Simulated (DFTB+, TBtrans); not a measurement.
# Naphthalenedithiol-15 between two carbon chains: one junction, four ways to compute it

The conductance of naphthalenedithiol-15 between two carbon chains at zero bias, for electrons of each energy, on one geometry, by PBE and SZ basis (SIESTA); DFTB with the mio parameters (DFTB+); GFN1-xTB (DFTB+); GFN2-xTB (DFTB+). SZ, SZP and DZP are atomic-orbital bases of growing size. Both spins are treated alike.

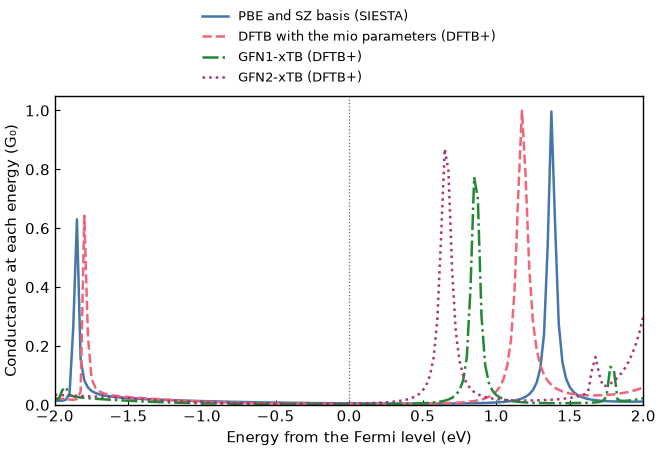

| run | conductance at the Fermi level (G₀ = 2e²/h) |
| --- | --- |
| PBE and SZ basis (SIESTA) | 0.00513 |
| DFTB with the mio parameters (DFTB+) | 0.00290 |
| GFN1-xTB (DFTB+) | 0.00227 |
| GFN2-xTB (DFTB+) | 0.00472 |

At the Fermi level the largest conductance, 0.00513 G₀ (PBE and SZ basis (SIESTA)), is 2.3 times the smallest, 0.00227 G₀ (GFN1-xTB (DFTB+)). The largest difference from the first one anywhere in the window is 0.99 G₀. Peaks and dips narrower than the step between energies can be missed or misdrawn.

Measured cost of this study's runs, whether or not they are used above (H3C13S, 34 atoms, k-mesh 1×1×2, transverse mesh 1×1), on shared hosts:

| program | run | level | basis | hardware | wall time |
| --- | --- | --- | --- | --- | --- |
| TBtrans | transmission | PBE | SZ | 2 MPI ranks of Intel Xeon Platinum 8259CL at 2.50GHz (Skylake/Cascade Lake) | 1.4 s |
| DFTB+ | – | – | – | 2 threads of Intel Xeon Platinum 8259CL at 2.50GHz (Skylake/Cascade Lake) | 7 s |
| DFTB+ | whole script | GFN1-xTB | – | 2 threads of Intel Xeon Platinum 8259CL at 2.50GHz (Skylake/Cascade Lake) | 1.1 s |
| DFTB+ | whole script | GFN2-xTB | – | 2 threads of Intel Xeon Platinum 8259CL at 2.50GHz (Skylake/Cascade Lake) | 1.7 s |

Each time is that of one step. Some steps read the files of earlier runs, which need not all be listed here.
